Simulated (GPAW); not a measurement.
**1T-TaSTe monolayer: simulated STM images**

Wanted: filled- and empty-state images of 1T-TaSTe monolayer, with its work function.

Calculated with GPAW 26.7.0; GPAW, PAW setups; layer in a repeated cell with vacuum, relaxation of atoms and in-plane cell, in the first sound run; inputs show where later runs differ.

## Step 1: Set-up

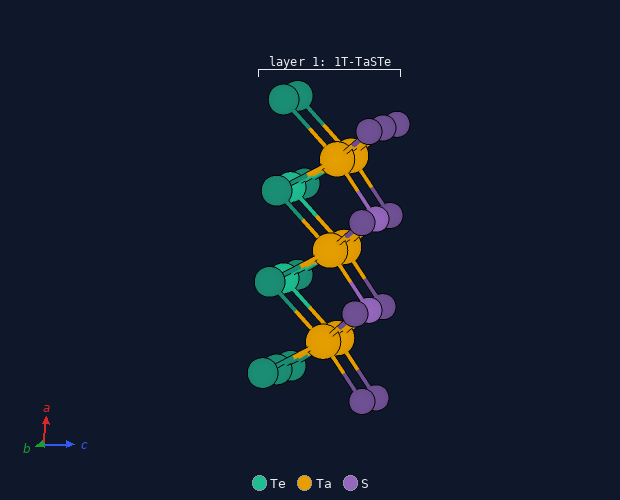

The starting structure, seen from the side, with the c axis across the page (tellurium teal, tantalum orange, sulfur purple). 2×1×1 cells are drawn. Some periodic images of atoms are drawn too.

The cell holds 3 atoms: 1 Te, 1 Ta and 1 S. Its edges and angles: a = 3.763 Å, b = 3.763 Å, c = 21.395 Å, α = 90.0°, β = 90.0°, γ = 120.0°. Vacuum lies along c.

## Step 2: Relaxing the atoms

The atoms are relaxed first, since the surface dipole, and with it the work function, follows the positions of the outer layers.

Input file run.py:

```python
import json
import numpy as np
from ase import Atoms
from ase.filters import FrechetCellFilter
from ase.optimize import BFGS
from gpaw import GPAW, PW

slab = Atoms(
    ['Te', 'Ta', 'S'],
    positions=[
        [1.88132, 1.08618, 9.00000],
        [0.00000, 0.00000, 10.96615],
        [-0.00000, 2.17236, 12.39472]],
    cell=[[3.76264, 0.0, 0.0], [-1.88132, 3.25855, 0.0], [0.0, 0.0, 21.3947]],
    pbc=[True, True, True])

slab.calc = GPAW(mode=PW(600), xc='PBE', kpts={'size': (9, 9, 1), 'gamma': True},
                 occupations={'name': 'fermi-dirac', 'width': 0.05}, nbands='160%',
                 convergence={'density': 1e-05}, maxiter=200,
                 symmetry={'tolerance': 1e-3}, txt='slab.txt')
result = {}
# The in-plane cell is free; stress needs a cell that repeats along all three vectors
path = []
opt = BFGS(FrechetCellFilter(slab, mask=[1, 1, 0, 0, 0, 1]), maxstep=0.2)
opt.attach(lambda: path.append((slab.get_potential_energy(), slab.positions.tolist(), slab.get_forces().tolist())))
result['relaxed'] = bool(opt.run(fmax=0.02, steps=45))
result['path'] = path
result['cell'] = slab.cell.tolist()
print('in-plane lattice', slab.cell.cellpar().round(4)[[0, 1, 5]])
energy = slab.get_potential_energy()
fermi = slab.calc.get_fermi_level()
v = slab.calc.get_electrostatic_potential().mean((0, 1)) - fermi
n = slab.calc.get_pseudo_density().mean((0, 1))
L = slab.cell[2, 2]
z = np.arange(len(v)) * L / len(v)
low, high = slab.positions[:, 2].min(), slab.positions[:, 2].max()
below, above = np.interp([low - 6.8, high + 6.8], z, v)
slopes = [np.interp(x, z, np.gradient(v, z)) for x in (low - 6.8, high + 6.8)]
eps = np.array([[slab.calc.get_eigenvalues(k, s) for k in range(len(slab.calc.get_ibz_k_points()))]
                for s in range(slab.calc.get_number_of_spins())]) - fermi
top, bottom = eps[eps < 0].max(), eps[eps > 0].min()
dipole = slab.get_dipole_moment()[2]
print(f'energy {energy:.4f} eV, Fermi level {fermi:.4f} eV, dipole {dipole:.5f} e A')
print(f'potential 6.8 A off the faces, from the Fermi level: lower {below:.4f} eV, upper {above:.4f} eV')
print(f'slope of the potential there: lower {slopes[0]:.5f}, upper {slopes[1]:.5f} eV/A')
print(f'nearest levels on the mesh: {top:.4f} and {bottom:.4f} eV')
print('magnetic moment', round(slab.get_magnetic_moment(), 3))
result.update(energy=energy, fermi=fermi, dipole=dipole, below=below, above=above, slopes=slopes, edges=[top, bottom],
              z=z.tolist(), v=v.tolist(), n=n.tolist(), positions=slab.positions.tolist(),
              forces=slab.get_forces(apply_constraint=False).tolist(), moments=slab.get_magnetic_moments().tolist())
json.dump(result, open('result.json', 'w'))
```

Run with:

```
$ OMP_NUM_THREADS=1 OPENBLAS_NUM_THREADS=1 python run.py
```

The program printed:

```text
Step          Energy          fmax
BFGS:    0      -18.726548        1.850211
BFGS:    1      -18.858387        1.564452
BFGS:    2      -19.081265        0.750195
BFGS:    3      -19.099199        0.287415
BFGS:    4      -19.103758        0.267332
BFGS:    5      -19.129382        0.090702
BFGS:    6      -19.129752        0.045842
BFGS:    7      -19.129796        0.023008
BFGS:    8      -19.129808        0.000227
in-plane lattice [  3.5317   3.5317 119.9999]
energy -19.1208 eV, Fermi level -0.8384 eV, dipole -0.06729 e A
potential 6.8 A off the faces, from the Fermi level: lower 4.4887 eV, upper 4.7218 eV
slope of the potential there: lower -0.05238, upper -0.05249 eV/A
nearest levels on the mesh: -0.0224 and 0.1180 eV
magnetic moment 0.0
```

Elapsed: 2.3 min, on 1 thread of AMD EPYC 9R45 (Zen 5), shared host; peak memory 0.34 GiB.

This step gave:

```
dipole along the normal                    : -0.06729 e·Å
levels nearest the Fermi level on the mesh : -0.02239, 0.1180 eV from the Fermi level
```

The electrostatic potential energy of an electron (without an applied field's), less the Fermi level, planar mean by z:

```tsv
z (Å)	electrostatic potential energy of an electron (without an applied field's), less the Fermi level, planar mean (eV)
0	4.61
2	4.50
4	4.40
6	4.28
8	0.539
10	-4.09
12	-9.73
14	4.76
16	4.89
18	4.78
20	4.68
```

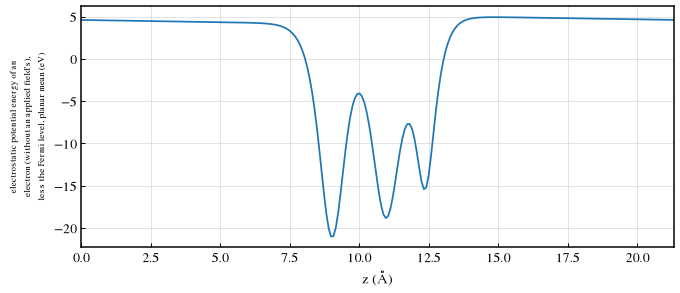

Electrostatic potential energy of an electron (without an applied field's), less the Fermi level, planar mean, plotted against z.

Pseudo valence density, planar mean against z:

```tsv
z (Å)	pseudo valence density, planar mean (e/Å³)
4	1.9e-6
6	5.6e-4
8	0.144
10	0.327
12	0.457
14	0.0138
16	2.4e-5
```

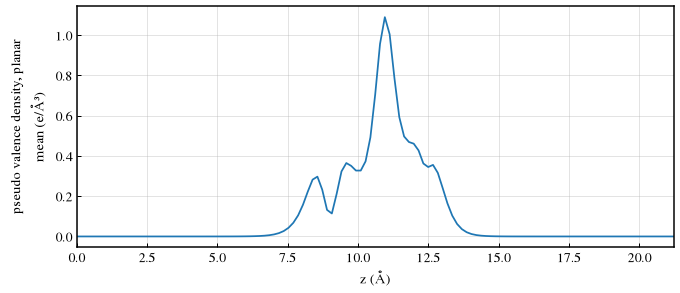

Pseudo valence density, planar mean, plotted against z.

The relaxation lowered the energy of the cell by 0.407 eV (energies extrapolated to zero smearing; the optimiser's log prints free energies). The largest force left on a free atom is 2.3e-4 eV/Å.

## Step 3: Plane waves, PBE

The work function is the vacuum plateau of the electrostatic potential less the Fermi level; a dipole layer lets the two faces have plateaus of their own.

This step: GPAW, PAW setups; slab in vacuum (GPAW 26.7.0).

The cell differs from the one that the last finished run ended in (c 21.395 → 21.350 Å).

Input file run.py:

```python
import json
import numpy as np
from ase import Atoms
from ase.dft.stm import STM
from gpaw import GPAW, PW

slab = Atoms(
    ['Te', 'Ta', 'S'],
    positions=[
        [1.76585, 1.01952, 9.00000],
        [0.00000, -0.00000, 10.94089],
        [-0.00000, 2.03903, 12.35028]],
    cell=[[3.53171, -0.0, 0.0], [-1.76585, 3.05856, 0.0], [0.0, 0.0, 21.3503]],
    pbc=[True, True, False])

slab.calc = GPAW(mode=PW(400), xc='PBE', kpts={'size': (9, 9, 1), 'gamma': True},
                 occupations={'name': 'fermi-dirac', 'width': 0.05}, nbands='160%',
                 convergence={'density': 1e-05}, maxiter=200,
                 poissonsolver={'dipolelayer': 'xy'},
                 symmetry={'tolerance': 1e-3}, txt='slab.txt')
result = {}
energy = slab.get_potential_energy()
fermi = slab.calc.get_fermi_level()
v = slab.calc.get_electrostatic_potential().mean((0, 1)) - fermi
n = slab.calc.get_pseudo_density().mean((0, 1))
L = slab.cell[2, 2]
z = np.arange(len(v)) * L / len(v)
low, high = slab.positions[:, 2].min(), slab.positions[:, 2].max()
below, above = np.interp([low - 6.8, high + 6.8], z, v)
slopes = [np.interp(x, z, np.gradient(v, z)) for x in (low - 6.8, high + 6.8)]
eps = np.array([[slab.calc.get_eigenvalues(k, s) for k in range(len(slab.calc.get_ibz_k_points()))]
                for s in range(slab.calc.get_number_of_spins())]) - fermi
top, bottom = eps[eps < 0].max(), eps[eps > 0].min()
dipole = slab.get_dipole_moment()[2]
print(f'energy {energy:.4f} eV, Fermi level {fermi:.4f} eV, dipole {dipole:.5f} e A')
print(f'potential 6.8 A off the faces, from the Fermi level: lower {below:.4f} eV, upper {above:.4f} eV')
print(f'slope of the potential there: lower {slopes[0]:.5f}, upper {slopes[1]:.5f} eV/A')
print(f'nearest levels on the mesh: {top:.4f} and {bottom:.4f} eV')
print('magnetic moment', round(slab.get_magnetic_moment(), 3))
result.update(energy=energy, fermi=fermi, dipole=dipole, below=below, above=above, slopes=slopes, edges=[top, bottom],
              z=z.tolist(), v=v.tolist(), n=n.tolist(), positions=slab.positions.tolist(),
              forces=slab.get_forces(apply_constraint=False).tolist(), moments=slab.get_magnetic_moments().tolist())

# Images need the states of the whole zone, up to time reversal
slab.calc = slab.calc.fixed_density(symmetry={'point_group': False}, txt='states.txt', nbands='220%',
                                    convergence={'bands': 'CBM+0.8'})
stm = STM(slab)
result['stm'] = []
for bias in [-0.5, 0.5]:
    height = high + 4.0
    current = stm.get_averaged_current(bias, height)
    x, y, h = stm.scan(bias, current)
    i, f = divmod(height / L * stm.ldos.shape[2], 1)
    I = abs((1 - f) * stm.ldos[:, :, int(i)] + f * stm.ldos[:, :, int(i) + 1])
    print(f'bias {bias} V: mean current at 4.0 A {current:.4e}, corrugation {np.ptp(h):.4f} A')
    result['stm'].append(dict(bias=bias, current=current, h=(h - high).tolist(), I=I.tolist()))
json.dump(result, open('result.json', 'w'))
```

The program printed:

```text
energy -19.0887 eV, Fermi level -0.8381 eV, dipole -0.04988 e A
potential 6.8 A off the faces, from the Fermi level: lower 4.2010 eV, upper 5.0313 eV
slope of the potential there: lower 0.00006, upper -0.00005 eV/A
nearest levels on the mesh: -0.0225 and 0.1180 eV
magnetic moment 0.0
bias -0.5 V: mean current at 4.0 A 9.0596e-07, corrugation 0.3909 A
bias 0.5 V: mean current at 4.0 A 2.6740e-06, corrugation 0.1235 A
```

The job ended after 36 s (1 thread; peak memory 0.35 GiB).

Numbers from this step:

* dipole along the normal: -0.04988 e·Å
* levels nearest the Fermi level on the mesh: -0.02252, 0.1180 eV from the Fermi level
* upper work function: 5.031 eV
* lower work function: 4.201 eV
* corrugation -0.5: 0.3909 Å
* corrugation 0.5: 0.1235 Å

Electrostatic potential energy of an electron (without an applied field's), less the Fermi level, planar mean against z:

```tsv
z (Å)	electrostatic potential energy of an electron (without an applied field's), less the Fermi level, planar mean (eV)
0	4.62
1	4.20
2	4.20
3	4.20
4	4.20
5	4.20
6	4.19
7	3.96
8	0.304
9	-20.9
10	-4.18
11	-18.7
12	-10.2
13	-0.234
14	4.82
15	5.02
16	5.03
17	5.03
18	5.03
19	5.03
20	5.03
21	4.98
```

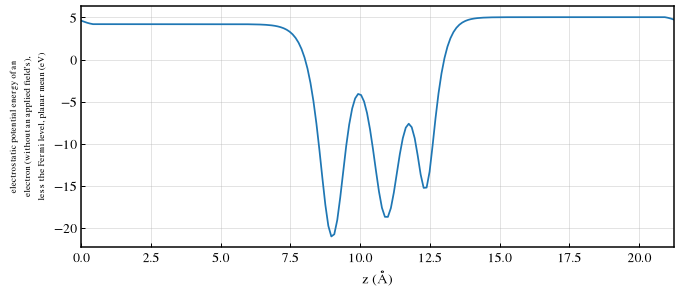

Electrostatic potential energy of an electron (without an applied field's), less the Fermi level, planar mean, plotted against z.

The pseudo valence density, planar mean by z:

```tsv
z (Å)	pseudo valence density, planar mean (e/Å³)
4	2.4e-6
6	6.2e-4
8	0.153
10	0.326
12	0.451
14	0.0132
16	2.2e-5
```

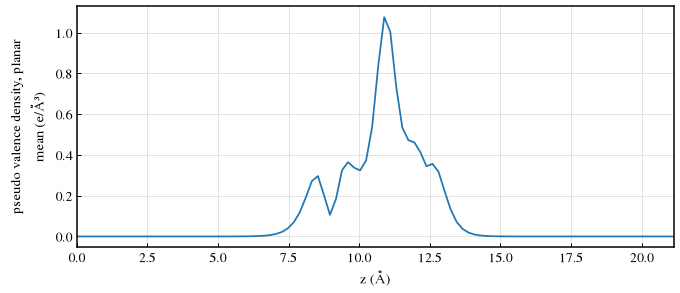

Pseudo valence density, planar mean against z.

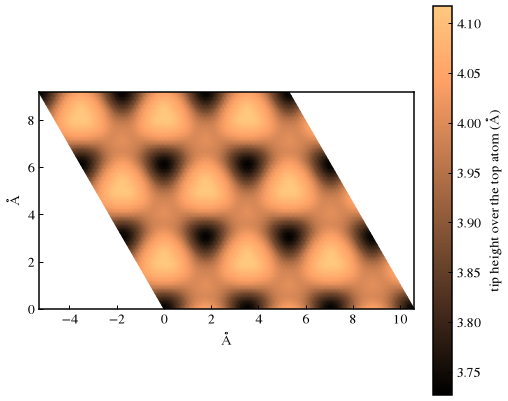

Tip height over the top atom over a1 and a2. Sample bias -0.5 V, constant current at the mean current 4.0 Å over the top atom. The cell is repeated, with its origin at the lower left corner.

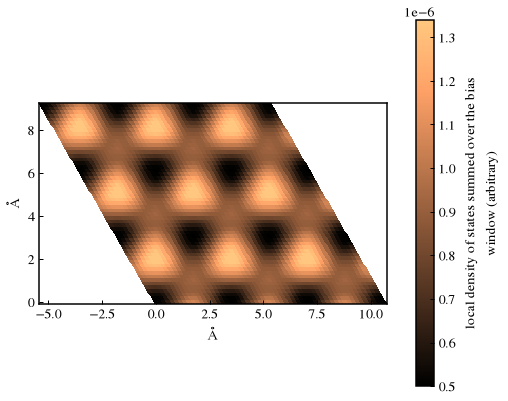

Local density of states summed over the bias window over a1 and a2. Sample bias -0.5 V, constant height 4.0 Å over the top atom. The cell is repeated, with its origin at the lower left corner.

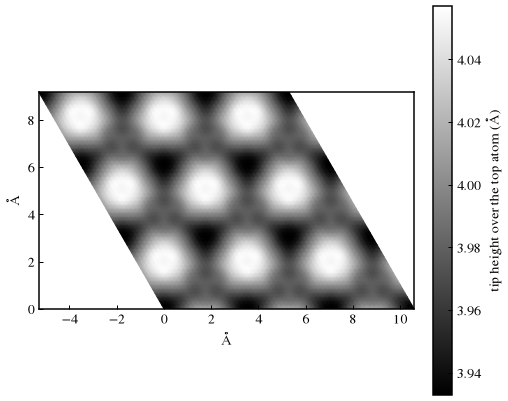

Tip height over the top atom over a1 and a2. Sample bias 0.5 V, constant current at the mean current 4.0 Å over the top atom. The cell is repeated, with its origin at the lower left corner.

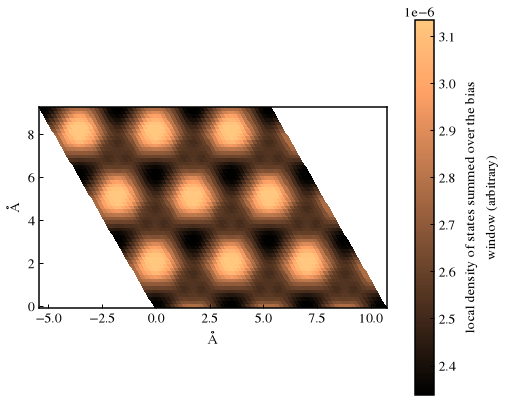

Local density of states summed over the bias window over a1 and a2. Sample bias 0.5 V, constant height 4.0 Å over the top atom. The cell is repeated, with its origin at the lower left corner.

The potential is flat to 6.0e-5 eV/Å where it is read, so the vacuum is wide enough.

## Step 4: Outcome

| Item | Value |
| --- | --- |
| work function, upper and lower face | 5.031 and 4.201 eV |
| dipole along the normal | -0.0499 e Å |
| corrugation at -0.5 V | 0.391 Å |
| corrugation at 0.5 V | 0.124 Å |

What this shows: The corrugation at constant current is largest at -0.5 V, where the tip height varies by 0.39 Å over the cell. Negative sample bias images filled states, positive bias empty ones. The two faces differ by 0.83 eV, the step that the slab's dipole makes (e p/(ε0 A) gives 0.84 eV), so the dipole layer is needed. The images are of Tersoff-Hamann type: an s-wave tip, no tip-sample forces, heights closer than in a microscope. The starting lattice was a guess from atomic radii; the relaxation moved it by -6 %. The relaxation of atoms and cell ran in a fully periodic cell without the dipole layer, so the atoms of this polar layer felt a small spurious field. The cell holds an odd number of electrons, so without spin polarisation it must come out metallic and without a moment, whatever its true state. The layer's cell and atoms come from the relaxation; spin-orbit coupling and temperature are left out.

[Logs are printed without paths, hosts, clocks, repeated set-up lines and the standing remarks that a program may print on its own settings, such as how far it seeks lower states.]

[Hosts, paths, dates, database ids (printed as entryN), source tags and the programs' standing remarks are cut or masked in the printed files.]
